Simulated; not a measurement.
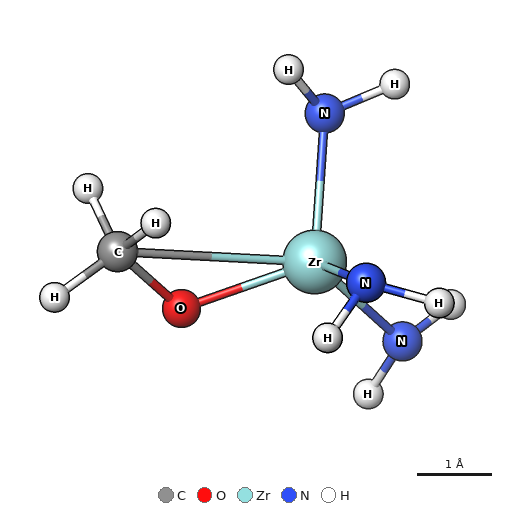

CH9N3OZr, before the relaxation. Style: ball-and-stick. Shown at a tilt.

The start comes from GFN2-xTB.

All numbers below come from an electronic-structure code, RKS PBE0-D4/def2-TZVP.

Input
```yaml
crystal:
  periodic: [false, false, false]
  atoms:
    - {symbol: C, position_ang: [-0.654920, -1.386090, 1.733180]}
    - {symbol: O, position_ang: [0.178600, -1.499030, 0.615260]}
    - {symbol: Zr, position_ang: [0.210520, 0.062640, -0.477660]}
    - {symbol: N, position_ang: [1.333390, -0.201820, -2.159780]}
    - {symbol: N, position_ang: [1.102320, 1.523970, 0.652550]}
    - {symbol: N, position_ang: [-1.663250, 0.748170, -0.931940]}
    - {symbol: H, position_ang: [-0.307720, -2.070950, 2.521550]}
    - {symbol: H, position_ang: [-1.693700, -1.662780, 1.475630]}
    - {symbol: H, position_ang: [-0.642570, -0.349480, 2.141970]}
    - {symbol: H, position_ang: [0.967910, 0.126310, -3.061630]}
    - {symbol: H, position_ang: [1.707880, -1.144500, -2.326400]}
    - {symbol: H, position_ang: [1.712040, 1.122800, 1.380840]}
    - {symbol: H, position_ang: [1.701870, 2.171620, 0.122420]}
    - {symbol: H, position_ang: [-1.722890, 1.550260, -1.573600]}
    - {symbol: H, position_ang: [-2.229480, 1.008890, -0.112380]}
basis:
  gaussian: {orbitals: def2-TZVP}
hamiltonian: {xc: pbe0, dispersion: d4}
relax: {f_tol: 0.005, max_steps: 150}
```

Run as
```bash
dft run in.yaml --threads 4 --pin off --events-out ev --progress --plain --max-ram 11315MiB
```

What does the optimiser find from here?

H9 moves most after the best rigid fit: 1.37 Å. Largest moves by element: H 1.37 Å, O 0.85 Å, N 0.62 Å, C 0.49 Å, Zr 0.34 Å. Some distances before and after: C1–Zr3 2.781 → 3.314 Å, O2–Zr3 1.906 → 1.928 Å, N4–H10 1.027 → 1.010 Å, C1–O2 1.399 → 1.385 Å. Among the angles between lasting bonds that change: C1–O2–Zr3 113.7° → 179.9°, Zr3–N5–H12 111.7° → 126.1°, Zr3–N6–H15 114.3° → 126.1°. After 37 accepted moves (41 points after the start) the energy has fallen by 17.5 kcal/mol. Largest force component: 1.2 eV/Å at the start, 0.00061 eV/Å at the end. The line search rejected the trial steps at points 11, 16, 17, 39 of the run, counted from 0. The forces were under the threshold at step 21 (counted from 0), but the run went on from there.

History of the run:

```json
{"step": "0", "E − E(0), kcal/mol": "0.00", "largest force component, eV/Å": "1.1916", "note": ""}
{"step": "1", "E − E(0), kcal/mol": "-5.91", "largest force component, eV/Å": "0.9870", "note": ""}
{"step": "2", "E − E(0), kcal/mol": "-8.37", "largest force component, eV/Å": "1.3746", "note": ""}
{"step": "3", "E − E(0), kcal/mol": "-11.46", "largest force component, eV/Å": "0.4818", "note": ""}
{"step": "4", "E − E(0), kcal/mol": "-13.32", "largest force component, eV/Å": "0.2319", "note": ""}
{"step": "5", "E − E(0), kcal/mol": "-14.51", "largest force component, eV/Å": "0.3305", "note": ""}
{"step": "6", "E − E(0), kcal/mol": "-14.78", "largest force component, eV/Å": "1.0286", "note": ""}
{"step": "7", "E − E(0), kcal/mol": "-16.30", "largest force component, eV/Å": "0.1351", "note": ""}
{"step": "8", "E − E(0), kcal/mol": "-16.68", "largest force component, eV/Å": "0.0755", "note": ""}
{"step": "9", "E − E(0), kcal/mol": "-16.76", "largest force component, eV/Å": "0.3688", "note": ""}
{"step": "10", "E − E(0), kcal/mol": "-16.99", "largest force component, eV/Å": "0.1707", "note": ""}
{"step": "12", "E − E(0), kcal/mol": "-17.16", "largest force component, eV/Å": "0.1535", "note": ""}
{"step": "13", "E − E(0), kcal/mol": "-17.25", "largest force component, eV/Å": "0.1516", "note": ""}
{"step": "15", "E − E(0), kcal/mol": "-17.44", "largest force component, eV/Å": "0.0370", "note": ""}
{"step": "17", "E − E(0), kcal/mol": "-17.43", "largest force component, eV/Å": "0.1285", "note": "rejected"}
{"step": "18", "E − E(0), kcal/mol": "-17.46", "largest force component, eV/Å": "0.0092", "note": ""}
{"step": "20", "E − E(0), kcal/mol": "-17.50", "largest force component, eV/Å": "0.0438", "note": ""}
{"step": "21", "E − E(0), kcal/mol": "-17.51", "largest force component, eV/Å": "0.0049", "note": ""}
{"step": "23", "E − E(0), kcal/mol": "-17.52", "largest force component, eV/Å": "0.0446", "note": ""}
{"step": "25", "E − E(0), kcal/mol": "-17.52", "largest force component, eV/Å": "0.0244", "note": ""}
{"step": "26", "E − E(0), kcal/mol": "-17.53", "largest force component, eV/Å": "0.0350", "note": ""}
{"step": "28", "E − E(0), kcal/mol": "-17.54", "largest force component, eV/Å": "0.0308", "note": ""}
{"step": "30", "E − E(0), kcal/mol": "-17.54", "largest force component, eV/Å": "0.0415", "note": ""}
{"step": "31", "E − E(0), kcal/mol": "-17.54", "largest force component, eV/Å": "0.0141", "note": ""}
{"step": "33", "E − E(0), kcal/mol": "-17.55", "largest force component, eV/Å": "0.0227", "note": ""}
{"step": "34", "E − E(0), kcal/mol": "-17.55", "largest force component, eV/Å": "0.0153", "note": ""}
{"step": "36", "E − E(0), kcal/mol": "-17.55", "largest force component, eV/Å": "0.0100", "note": ""}
{"step": "38", "E − E(0), kcal/mol": "-17.55", "largest force component, eV/Å": "0.0079", "note": ""}
{"step": "39", "E − E(0), kcal/mol": "-17.55", "largest force component, eV/Å": "0.0214", "note": "rejected"}
{"step": "41", "E − E(0), kcal/mol": "-17.55", "largest force component, eV/Å": "0.0006", "note": ""}
```

The structure at the end:

```xyz
15

C    -0.6432   -1.8340    1.9394
O    -0.3207   -0.9079    0.9608
Zr    0.1326    0.3797   -0.4013
N     1.0769   -0.5067   -1.9891
N     1.3861    1.8299    0.3226
N    -1.5355    1.3207   -1.1294
H    -0.0690   -2.7583    1.8061
H    -1.7091   -2.0872    1.9005
H    -0.4240   -1.4385    2.9381
H     1.9206   -0.1620   -2.4255
H     0.8609   -1.4134   -2.3808
H     2.1409    1.6911    0.9806
H     1.2655    2.8227    0.1784
H    -1.7383    1.4613   -2.1092
H    -2.3436    1.6026   -0.5912
```

The end point in the same view:

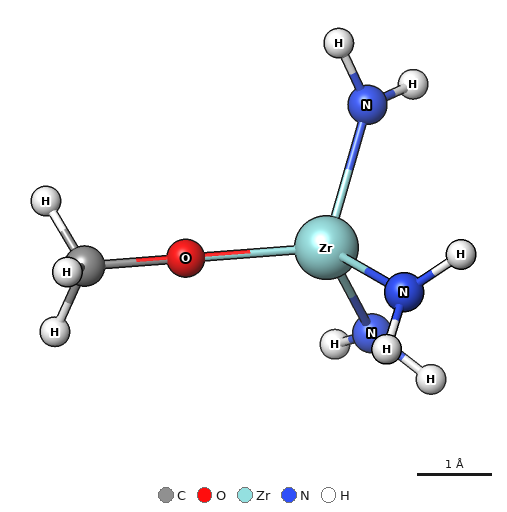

The PBE0-D4/def2-TZVP relaxation behind this (15 atoms in its input) needed 3.6 min of wall time on 4 threads of Arm Neoverse V2. The host was shared, and the program was a development build.
